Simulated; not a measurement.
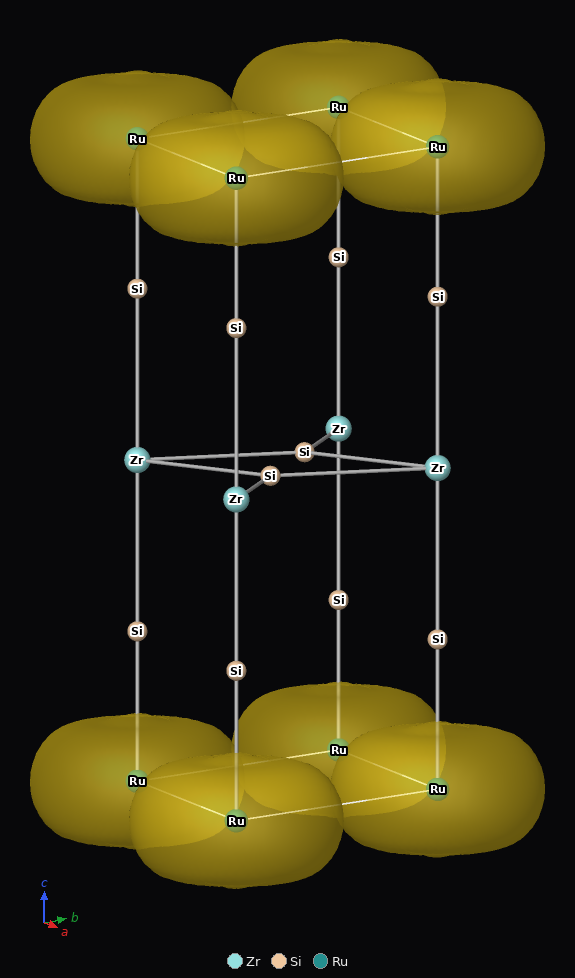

ZrSi4Ru. Isosurfaces of the spin density (up minus down) at +0.02 (yellow) and −0.02 e/Å³ (cyan), seen slightly off an axis. Sticks mark near contacts.

Space group P6/mmm; a structure generated by program, which may or may not match a known phase; spin-polarised.

Level of theory: DFT PBE, scalar-relativistic, plane waves, PAW.

The density is the valence pseudo-density of a PAW calculation; it isn't the true density close to the nuclei.

```xyz
6
Lattice="4.6113 0.0000 0.0000 -2.3057 3.9935 0.0000 0.0000 0.0000 9.7730" Properties=species:S:1:pos:R:3 pbc="T T T"
Zr    0.0000    0.0000    4.8865
Si    0.0000    2.6624    4.8865
Si    2.3057    1.3312    4.8865
Si    0.0000    0.0000    2.2804
Si    0.0000    0.0000    7.4925
Ru    0.0000    0.0000    0.0000
```

**Describe the spin distribution.**

The largest spin moments sit on Ru: +1.4 μB in one cell of 6 atoms, with smaller moments on other sites: Zr (up to +0.06 μB) and Si (up to −0.05 μB): parallel main moments, as the calculation's own cell holds one site of this kind. The cell of the calculation (6 atoms) carries 1.7 μB of net spin moment. Only one sign reaches the isovalue.

Timing: the PBE cell relaxation behind this (6 atoms in its input) took 5.2 min (wall time) on one thread of Arm Neoverse V2, with a peak memory of 0.77 GiB. Launch command: `dft run input.yaml --threads 1 --pin off --max-ram 2560MiB --backend cpu --events-out ev --progress --plain --runs-dir out`. The host was shared with other jobs. The program was a development build.
